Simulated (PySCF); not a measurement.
Run report: C6H6F2, NMR shielding calculation

C6H6F2, SMILES F[C@@H]1C=C[C@]2(F)C[C@H]12, computed with GIAO PBE0/pcSseg-1 NMR shielding, non-relativistic, gas phase (PySCF 2.14.0).

Some settings of this run were made unusual or wrong on purpose. The geometry comes from this level: GFN2-xTB. Figures and captions count atoms from 1; the log counts them from 0 in places.

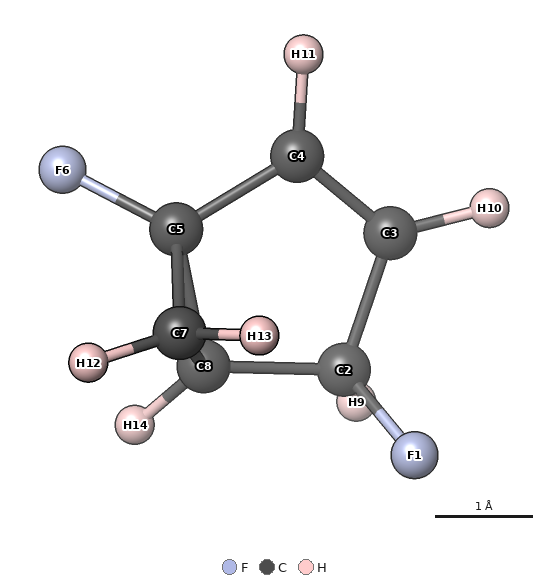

The input geometry (ball-and-stick view, seen at a tilt; atoms are numbered from 1 in the order of the input). Bond lengths as drawn: C–C 1.33 to 1.52 Å, C–F 1.36 to 1.38 Å and C–H 1.07 to 1.10 Å.

## Input file
```
{"job": {"kind": "nmr", "xc": "PBE0", "basis": "pcSseg-1", "pop": true, "scf": {"level_shift": 0.9, "max_cycle": 71}}, "charge": 0, "multiplicity": 1}
F      0.349458    -1.588516     1.621489
C      0.508957    -1.212659     0.300609
C      1.518466    -0.093977     0.177117
C      1.007966     0.980215    -0.409007
C     -0.429479     0.775667    -0.709576
F     -0.938452     1.333748    -1.840070
C     -1.332465     0.563249     0.467607
C     -0.769912    -0.625060    -0.271396
H      0.831747    -2.120255    -0.226176
H      2.513732    -0.206842     0.565679
H      1.513655     1.898788    -0.644149
H     -2.380976     0.771839     0.320120
H     -0.959035     0.787446     1.454961
H     -1.434341    -1.264117    -0.829376
```

The first line tells a small driver script what to run in PySCF; the rest is the geometry in Å.

Hardware: 1 CPU thread, shared host.

Launch command:
```bash
OMP_NUM_THREADS=1 python <driver script> task.json out
```

## The program's output
```
final grid: 122688 points
cycle   1  E = -431.1093888058  dE =  1.599e+00  |g| = 1.040e+00  |ddm| = 3.292e+00
cycle   2  E = -431.3232600139  dE = -2.139e-01  |g| = 4.630e-01  |ddm| = 7.424e-01
cycle   3  E = -431.3533391933  dE = -3.008e-02  |g| = 1.627e-01  |ddm| = 2.757e-01
cycle   4  E = -431.3597226364  dE = -6.383e-03  |g| = 6.472e-02  |ddm| = 1.489e-01
cycle   5  E = -431.3611311180  dE = -1.408e-03  |g| = 2.920e-02  |ddm| = 8.135e-02
cycle   6  E = -431.3615403833  dE = -4.093e-04  |g| = 1.612e-02  |ddm| = 5.159e-02
cycle   7  E = -431.3616780227  dE = -1.376e-04  |g| = 9.495e-03  |ddm| = 3.284e-02
cycle   8  E = -431.3617276882  dE = -4.967e-05  |g| = 5.636e-03  |ddm| = 2.079e-02
cycle   9  E = -431.3617461387  dE = -1.845e-05  |g| = 3.454e-03  |ddm| = 1.277e-02
cycle  10  E = -431.3617533021  dE = -7.163e-06  |g| = 2.165e-03  |ddm| = 7.766e-03
cycle  11  E = -431.3617562048  dE = -2.903e-06  |g| = 1.393e-03  |ddm| = 4.727e-03
cycle  12  E = -431.3617574539  dE = -1.249e-06  |g| = 9.154e-04  |ddm| = 2.929e-03
cycle  13  E = -431.3617579999  dE = -5.461e-07  |g| = 6.493e-04  |ddm| = 1.846e-03
cycle  14  E = -431.3617582629  dE = -2.630e-07  |g| = 4.473e-04  |ddm| = 1.176e-03
cycle  15  E = -431.3617583906  dE = -1.277e-07  |g| = 3.127e-04  |ddm| = 7.503e-04
cycle  16  E = -431.3617584539  dE = -6.328e-08  |g| = 2.252e-04  |ddm| = 4.968e-04
cycle  17  E = -431.3617584865  dE = -3.253e-08  |g| = 1.634e-04  |ddm| = 3.348e-04
cycle  18  E = -431.3617585031  dE = -1.668e-08  |g| = 1.233e-04  |ddm| = 2.289e-04
cycle  19  E = -431.3617585121  dE = -8.983e-09  |g| = 9.430e-05  |ddm| = 1.597e-04
cycle  20  E = -431.3617585171  dE = -5.012e-09  |g| = 7.031e-05  |ddm| = 1.133e-04
cycle  21  E = -431.3617585198  dE = -2.642e-09  |g| = 5.524e-05  |ddm| = 8.135e-05
cycle  22  E = -431.3617585213  dE = -1.517e-09  |g| = 4.273e-05  |ddm| = 5.875e-05
cycle  23  E = -431.3617585221  dE = -8.552e-10  |g| = 3.347e-05  |ddm| = 4.280e-05
cycle  24  E = -431.3617585226  dE = -4.943e-10  |g| = 2.590e-05  |ddm| = 3.174e-05
level shift removed, Fock matrix diagonalised once more
converged SCF energy = -431.3617585226

GIAO shielding tensors (ppm)
atom      isotropic    diamagn.    paramagn.     s11        s22        s33       span
  0 F      396.273     472.422     -76.149    382.320    393.188    413.310     30.990
  1 C       87.634     240.043    -152.409     51.771     82.807    128.322     76.551
  2 C       51.008     254.865    -203.857    -56.933     58.409    151.546    208.478
  3 C       39.741     253.810    -214.070    -64.860     47.804    136.277    201.137
  4 C       93.847     243.998    -150.151     42.811     69.269    169.460    126.648
  5 F      402.701     470.891     -68.190    353.158    391.279    463.665    110.507
  6 C      159.569     252.204     -92.635    125.017    163.868    189.824     64.808
  7 C      162.129     253.628     -91.499    127.295    152.920    206.173     78.878
  8 H       25.584      28.785      -3.202     22.247     25.614     28.890      6.643
  9 H       26.219      30.282      -4.063     24.685     25.553     28.418      3.733
 10 H       25.070      30.285      -5.214     24.134     25.229     25.848      1.714
 11 H       30.223      29.941       0.281     25.422     26.658     38.587     13.165
 12 H       30.505      30.146       0.359     25.739     28.869     36.906     11.167
 13 H       29.588      31.199      -1.611     24.021     27.537     37.207     13.186
```

## Outcome

| quantity | value |
| --- | --- |
| outcome | converged |
| total energy | −431.361759 hartree |
| HOMO | −7.33 eV |
| LUMO | −0.62 eV |
| dipole moment | 0.65 D |
| isotropic shielding, F | 396.3 to 402.7 ppm |
| isotropic shielding, C | 39.7 to 162.1 ppm |
| isotropic shielding, H | 25.1 to 30.5 ppm |
| wall time | 60 s |
| peak memory | 0.73 GiB |

## Diagnosis

Some settings of this run were drawn to be unusual or wrong. It converged; results that depend on the unusual settings are not reference values.

Hardware: one thread of Arm Neoverse N1. The machine was shared with other jobs.
